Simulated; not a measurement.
# Strontium, simple cubic: HSE06 after PBE

Aim: see what exact exchange does to the levels, and what it costs. Spin polarisation is left out. The cell comes from an earlier PBE relaxation. Exact exchange is dear, so the k-mesh is coarse, and PBE is run on the same mesh for comparison.

Method: DFT, plane waves (420 eV) with PBE-made PAW files, scalar-relativistic; functionals as named at each step.

## 1. The starting structure

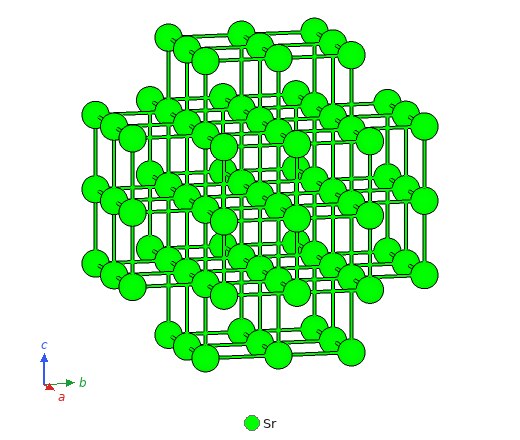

Start, viewed slightly off an axis; strontium green. 2×2×2 cells are drawn. Any atoms on the faces are drawn again on the opposite ones, and bonded neighbours outside are added.

As a file:

```cif
data_structure
_symmetry_space_group_name_H-M 'Pm-3m'
_symmetry_Int_Tables_number 221
_cell_length_a 3.8729
_cell_length_b 3.8729
_cell_length_c 3.8729
_cell_angle_alpha 90.000
_cell_angle_beta 90.000
_cell_angle_gamma 90.000
_cell_volume 58.09
loop_
_atom_site_label
_atom_site_type_symbol
_atom_site_symmetry_multiplicity
_atom_site_Wyckoff_symbol
_atom_site_fract_x
_atom_site_fract_y
_atom_site_fract_z
_atom_site_occupancy
Sr1 Sr 1 a 0.00000 0.00000 0.00000 1
```

## 2. PBE, coarse mesh

The run with PBE.

The input, input.yaml:

```yaml
crystal:
  lattice:
    - [3.8729437865, 0.0, 0.0]
    - [0.0, 3.8729437865, 0.0]
    - [0.0, 0.0, 3.8729437865]
  atoms:
    - { symbol: Sr, position: [0.0, 0.0, 0.0] }
hamiltonian:
  xc: pbe
  pseudopotentials:
    kind: paw
    paw:
      Sr: "pseudopotentials/Sr.paw"
basis:
  ecutwfc: 420
  fft_grid_basis: typed
kpoints:
  mp_grid: { grid: [4, 4, 4], shift: [0, 0, 0] }
magnetization:
  spin_polarized: false
scf:
  occupations: { method: fermi_dirac, width: 0.1 }
output:
  write_density: true
  write_potential: true
  elf: true
  volumetric_format: npy
```

Command:

```sh
> dft run input.yaml --threads 4 --pin off --max-ram 8192MiB --backend cpu --events-out ev --progress --plain --runs-dir out
```

The log of the run (excerpt; [...] marks lines left out):

```text
Warning: RAYON_NUM_THREADS=4 ignored (pool sized by the plan → 4); use --threads N
[...]
Pseudopotentials: kind: paw
Pseudopotential: Sr, paw, valence charge 10, recommended cutoff 420 eV (normal), <dir>
Functional definition: PBE
[...]
Crystal: 1 atoms, lattice volume = 58.093 Å³
Basis set: ecut = 420 eV, 1141 PW (Γ)
Bands: 9, of which v1, the nominal top of the filled ones, is band 5 counted from 1 (4 counted from 0)
Symmetry: 48 space group operations
Space group: Pm-3m (ITA 221), of the structure as read, at distance tolerance 3.9e-5 Å
k-points: 10 of 64
[...]
SCF iter   1: F=—  HF=-3543.803952 eV  |F-HF|=—  |Δ(HF+E_count)|=         —  Δρ=7.66e-4  dr2=5.04e-4  ethr=1.77e-3  ⟨swp⟩=7.1  Hψ=784  notcnv=0
[...]
SCF iter   6: F=-3543.804598 eV  HF=-3543.804598 eV  |F-HF|=2.97e-10  |Δ(HF+E_count)|=   4.01e-8  Δρ=2.15e-6  dr2=1.90e-9  ethr=1.00e-9  ⟨swp⟩=4.0  Hψ=408  notcnv=0
[...]
SCF converged after 6 iterations
Free energy (F): -3543.804598 eV
[...]
E sigma→0 (E₀):  -3543.769806 eV
Entropy (-TS):   -0.069585 eV (-69.585 meV/atom)
Fermi energy:    4.453117 eV
[...]
--- Band table (eV; the first three rows and the last of 10) ---
  k-point 0: bands = ["-32.2341", "-14.0945", "-14.0945", "-14.0945", "1.1789", "5.2993", "5.2993", "9.4528", "9.4528"]
[...]
```

Wall time 0.27 s (4 threads of Arm Neoverse V2, shared host); peak memory 0.26 GiB.

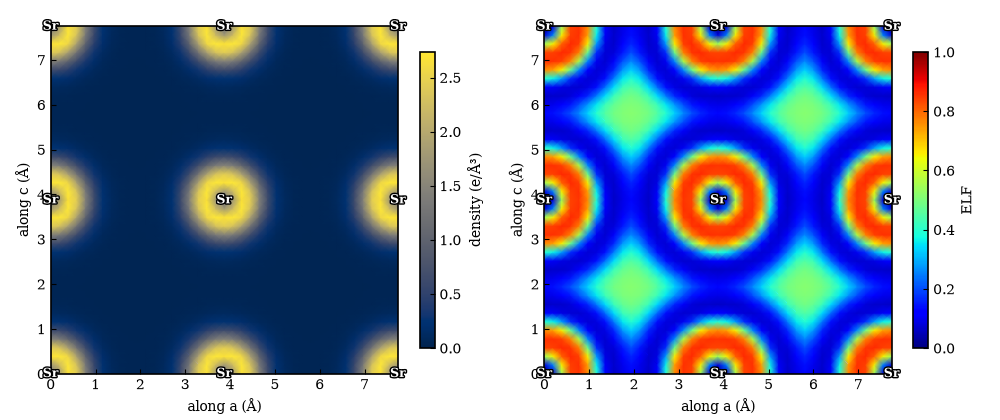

Density (left) and ELF (right) in a lattice plane of the grid's cell (edges 3.87 and 3.87 Å, at 0.000 of the third edge), which holds Sr. Only atoms in the plane are labelled. Both are smooth fields of the valence electrons: close to the nuclei they are not physical.

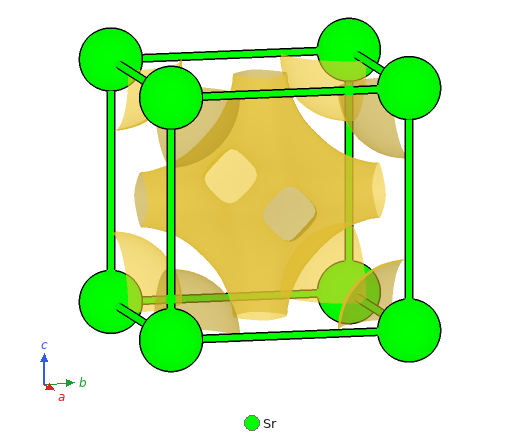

Surface of ELF = 0.48, drawn in one cell.

The highest ELF values outside the cores: 0.54 between the atoms, 3.1 Å from Sr.

## 3. HSE06 on the coarse mesh

The run with HSE06.

input.yaml, as its differences from that of step 2:

```diff
@@ -8,3 +8,3 @@
 hamiltonian:
-  xc: pbe
+  xc: hse06
   pseudopotentials:
```

Command:

```sh
> dft run input.yaml --threads 4 --pin off --max-ram 8192MiB --backend cpu --events-out ev --progress --plain --runs-dir out
```

The log of the run (excerpt; [...] marks lines left out):

```text
Warning: RAYON_NUM_THREADS=4 ignored (pool sized by the plan → 4); use --threads N
[...]
[... 2 set-up lines as earlier in the session ...]
Functional definition: HSE06
[...]
Crystal: 1 atoms, lattice volume = 58.093 Å³
Basis set: ecut = 420 eV, 1141 PW (Γ)
Bands: 9, of which v1, the nominal top of the filled ones, is band 5 counted from 1 (4 counted from 0)
[... 2 set-up lines as earlier in the session ...]
k-points: 10 of 64
[...]
SCF iter   1: F=—  HF=-3543.804804 eV  |F-HF|=—  |Δ(HF+E_count)|=         —  Δρ=1.10e-3  dr2=8.90e-4  ethr=1.77e-3  ⟨swp⟩=9.9  Hψ=514  notcnv=0
[...]
Frozen-core exchange: fock
[...]
SCF 2 stopped early in 5 iterations: F = -3546.329568 eV  dr2 = 1.12e-6
hybrid outer 1: dexx = +3.780e-3 eV, tail = 4.95e-6 eV
[...]
Frozen-core exchange: fock
[...]
SCF iter   2: F=-3546.329592 eV  HF=-3546.329592 eV  |F-HF|=1.27e-8  |Δ(HF+E_count)|=   7.08e-9  Δρ=1.11e-5  dr2=2.27e-8  ethr=8.59e-10  ⟨swp⟩=3.3  Hψ=185  notcnv=0
[...]
hybrid outer 2: dexx = +6.448e-8 eV, tail = 5.40e-8 eV, Δε = 9.07e-4 eV (about 1.18e-4 eV left of the loop's levels)
hybrid SCF converged: 2 outer / 7 inner (+7 warm-up), last move |dexx| = 6.45e-8 eV, tail = 5.40e-8 eV
Stability not checked: this state was not tested for a lower state beside it, because the functional holds exact exchange (a hybrid, or Hartree-Fock), whose exchange loop this test does not read (fock_operator; see scf.lower_state_search)
Free energy (F): -3546.329592 eV
Frozen-core exchange: fock
[...]
E sigma→0 (E₀):  -3546.302805 eV
Entropy (-TS):   -0.053573 eV (-53.573 meV/atom)
Fermi energy:    4.485447 eV
[...]
--- Band table (eV; the first three rows and the last of 10) ---
  k-point 0: bands = ["-35.1787", "-15.7506", "-15.7506", "-15.7506", "0.5764", "5.8090", "5.8090"]
[...]
  guard bands above this table: 2 of the run's 9 bands. The solve was not asked for them (output.publish_guard_bands: true or output.eigenvalues: true publishes all)
```

Run time: 2.5 s. Hardware: 4 threads of Arm Neoverse V2, shared host; peak memory 0.57 GiB.

## 4. Side by side

```
functional               gap on the mesh  Fermi energy (eV)  SCF cycles  exchange loops  CPU time
       PBE  none (levels filled in part)              4.453           6               -     0.6 s
     HSE06  none (levels filled in part)              4.485          14               2     5.9 s
```

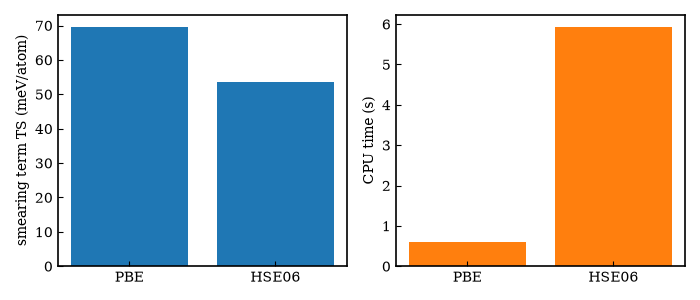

Smearing term and CPU time by functional.

## 5. What came out

```
                         quantity                         value
                         PBE: gap  none (levels filled in part)
                       HSE06: gap  none (levels filled in part)
HSE06: SCF cycles, exchange loops                         14, 2
 HSE06: CPU time over that of PBE                           9.9
           HSE06: relative to fcc                 +399 meV/atom
```

In words: Neither PBE nor HSE06 shows a clean gap on this mesh. The hybrid took 9.9 times as much CPU time as PBE on the same settings. The exchange operator of HSE06 was renewed in 2 outer loops. The dense-mesh value adds -63.3 meV/atom, the change that PBE shows between the coarse mesh and its own dense run (not shown). Under HSE06 it lies 399 meV/atom above fcc (computed apart in the same way); on such meshes a few tens of meV are uncertain for metals. Absolute energies differ from functional to functional, by eV per atom at times, and say nothing by themselves.
